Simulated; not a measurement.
## Electronic structure of H$_{7}$NSi$_{2}$ in real space

```json
{"atom": "Si", "x (Å)": "0.2615", "y (Å)": "0.0490", "z (Å)": "0.0794"}
{"atom": "N", "x (Å)": "0.8530", "y (Å)": "-0.2458", "z (Å)": "1.7236"}
{"atom": "H", "x (Å)": "0.2124", "y (Å)": "-0.2837", "z (Å)": "2.5112"}
{"atom": "H", "x (Å)": "1.6816", "y (Å)": "0.2806", "z (Å)": "1.9760"}
{"atom": "H", "x (Å)": "1.6352", "y (Å)": "0.1335", "z (Å)": "-0.4069"}
{"atom": "H", "x (Å)": "-0.5023", "y (Å)": "1.3153", "z (Å)": "-0.2041"}
{"atom": "Si", "x (Å)": "-0.9516", "y (Å)": "-1.8138", "z (Å)": "-0.6896"}
{"atom": "H", "x (Å)": "-1.7428", "y (Å)": "-2.4010", "z (Å)": "0.4380"}
{"atom": "H", "x (Å)": "-1.9187", "y (Å)": "-1.4174", "z (Å)": "-1.7626"}
{"atom": "H", "x (Å)": "-0.0387", "y (Å)": "-2.8652", "z (Å)": "-1.2370"}
```

Not at a stationary point (largest force 1.3 eV/Å).

Computed with an electronic-structure code, RKS PBE0/def2-SVP.

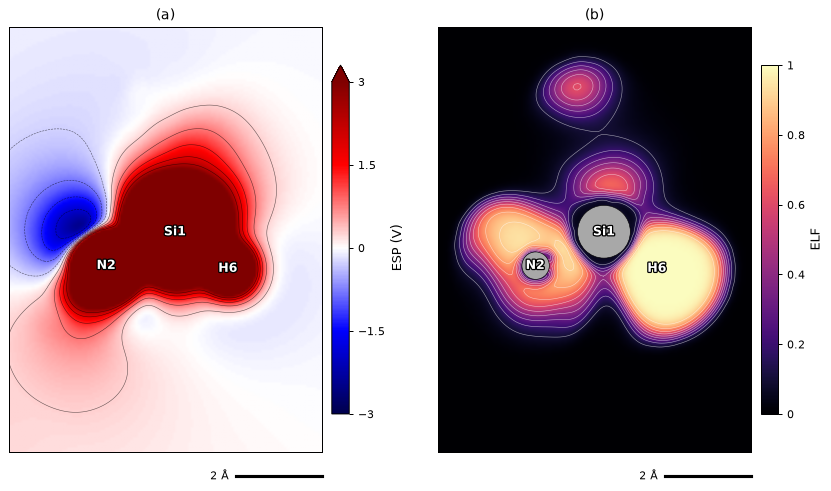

Figure 1. (a) electrostatic potential; (b) electron localisation function on the plane of atoms N2, Si1 and H6. Grey discs cover the atomic cores in the ELF map.

Question: What does the map show?

Answer: Atoms in the plane: Si, N and H. Si–N (1.77 Å): the ELF peaks at about 0.90 between the atoms; a shared but strongly polarised pair. The ELF also peaks beside N2, away from the bonds: lone-pair regions. In this plane, outside the dense part of the molecule, the potential is most negative (−2.3 V) near N2.

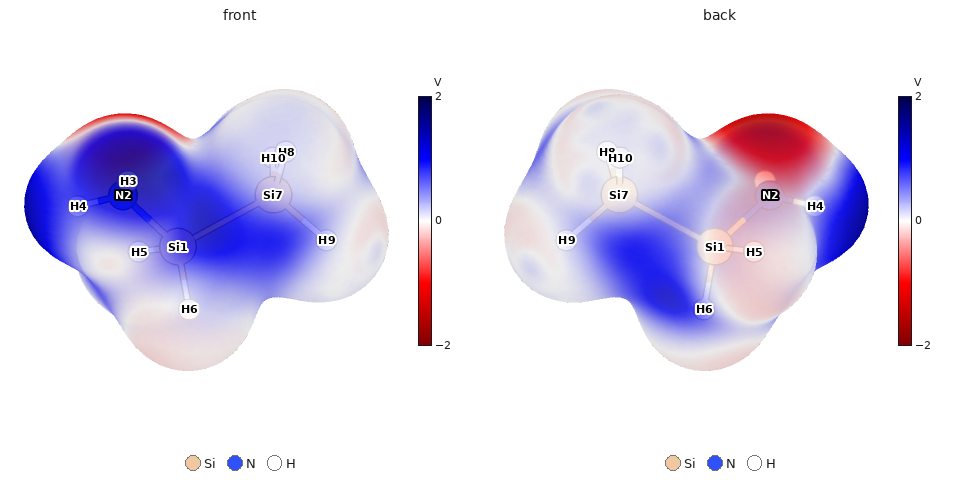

Figure 2. The molecular electrostatic potential painted on the density surface at 0.002 e/bohr³, seen from the front and from behind; the colour scale runs from red (negative) to blue (positive).

Question: Describe the electrostatic potential map.

Answer: The most negative region (about −1.4 V) lies over N2, the most positive (about +1.5 V) over H3 and H4. N2 is a likely acceptor of a hydrogen bond.

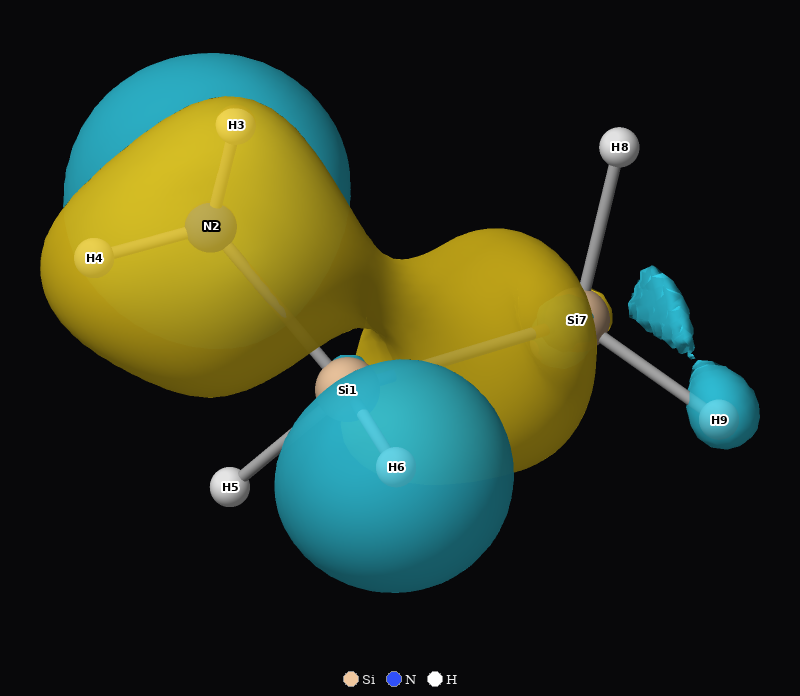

Figure 3. The HOMO at ±0.08 Å⁻³ᐟ² (yellow and cyan are the two phases), seen at a tilt.

Question: What is the character of this orbital?

Answer: Its weight (Hirshfeld) is mainly on N2 (about 60 %), Si1 (about 15 %), H6 (about 10 %) and Si7 (about 10 %). Its energy is −7.06 eV.

Cost: the PBE0/def2-SVP relaxation behind this (10 atoms in its input) took 16 s of wall time on 2 threads of Arm Neoverse V1, with a peak memory of 0.16 GiB. The command was `dft run input.yaml --threads 2 --pin off --max-ram 3072MiB --backend cpu --events-out ev --progress --plain --runs-dir out`. The host was shared with other jobs. The program was a development build.
